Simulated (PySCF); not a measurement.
## Atomic calculation, with input and output: Ni⁺

Ni⁺, configuration 1s2 2s2 2p6 3s2 3p6 3d8 4s1, multiplicity 2. Computed at this level: unrestricted r2SCAN, x2c-QZVPPall plus 1 even-tempered diffuse shell per l, spin-free X2C-1e, Gaussian nucleus (PySCF).

The input:
```python
from pyscf import gto, scf, dft, mp, cc
import basis_set_exchange as bse
mol = gto.M(atom="Ni 0 0 0", charge=1, spin=1, symmetry="D2h",
            basis=gto.basis.parse(bse.get_basis("x2c-QZVPPall", elements=["Ni"], fmt="nwchem", augment_diffuse=1)),
            nucmod="G")
mf = dft.UKS(mol, xc="R2SCAN").sfx2c1e()
mf.irrep_nelec = {'Ag': (5, 4), 'B1g': (1, 1), 'B2g': (1, 1), 'B3g': (1, 1), 'B1u': (2, 2), 'B2u': (2, 2), 'B3u': (2, 2)}
mf.kernel()
```

The script is an equivalent of what the driver set up; the driver started from orbitals of its own, so the log can be shorter than this script's would be, and it computed the properties (radii, ⟨L²⟩, response) afterwards. It held the occupations shell by shell, which the script's counts by irreducible representation don't always enforce.

Output (extracts):
```
damping factor = 0
level_shift factor = 0
DIIS = <class 'pyscf.scf.diis.CDIIS'>
diis_start_cycle = 1
diis_space = 10
diis_damp = 0
SCF conv_tol = 1e-09
SCF conv_tol_grad = None
number electrons alpha = 14  beta = 13
XC functionals = R2SCAN
    J. W. Furness, A. D. Kaplan, J. Ning, J. P. Perdew, and J. Sun.,  J. Phys. Chem. Lett. 11, 8208-8215 (2020)
    J. W. Furness, A. D. Kaplan, J. Ning, J. P. Perdew, and J. Sun.,  J. Phys. Chem. Lett. 11, 9248-9248 (2020)
    J. W. Furness, A. D. Kaplan, J. Ning, J. P. Perdew, and J. Sun.,  J. Phys. Chem. Lett. 11, 8208-8215 (2020)
    J. W. Furness, A. D. Kaplan, J. Ning, J. P. Perdew, and J. Sun.,  J. Phys. Chem. Lett. 11, 9248-9248 (2020)
cycle= 1 E= -1520.24274182537  delta_E= -0.0155  |g|= 0.134  |ddm|= 0.209
cycle= 2 E= -1520.23628977386  delta_E= 0.00645  |g|= 0.256  |ddm|= 0.149
cycle= 3 E= -1520.24615350533  delta_E= -0.00986  |g|= 0.0163  |ddm|= 0.0666
cycle= 4 E= -1520.24620571906  delta_E= -5.22e-05  |g|= 0.00108  |ddm|= 0.00676
cycle= 5 E= -1520.24620611511  delta_E= -3.96e-07  |g|= 0.000172  |ddm|= 0.00231
cycle= 6 E= -1520.24620613068  delta_E= -1.56e-08  |g|= 2.41e-05  |ddm|= 0.000621
cycle= 7 E= -1520.24620613123  delta_E= -5.52e-10  |g|= 2.4e-06  |ddm|= 0.000199
converged SCF energy = -1520.24620613123  <S^2> = 1.7554391  2S+1 = 2.8322705
```

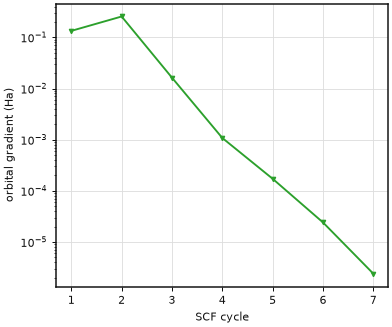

Convergence: orbital gradient against the SCF cycle. The residual falls almost steadily, with no more than small rises or pauses. It goes from 0.13 to 2.4×10⁻⁶ in 7 steps.

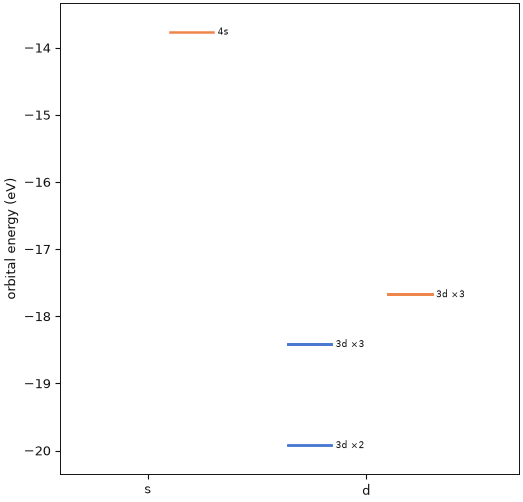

Orbital energies of the mean field, from the top down to −19.9 eV, by angular momentum, α spin at the left of each column and β at the right; ×n counts the orbitals under one label. Empty levels that the record names by l alone aren't drawn. The highest filled orbital is 4s β at −13.8 eV, the lowest empty one d β at −14.4 eV.

Key numbers:

| quantity | value |
| --- | --- |
| outcome | converged |
| total energy | −1520.2462 hartree |
| ⟨S²⟩ | 1.755 |
| ⟨L²⟩ | 12.02 |
| SCF iterations | 7 |
| hardware | 1 CPU thread, shared host |
| CPU time | 7.5 s (integrals apart) |

Notes:

The driver held the occupations shell by shell, and empty d levels lie below the filled 4s. The script shown fixes the counts by irreducible representation only, so by itself it can fall to another configuration. This is not the ground configuration of the species. ⟨S²⟩ is 1.76 where a pure state of this multiplicity has 0.75, so the determinant is spin-contaminated.
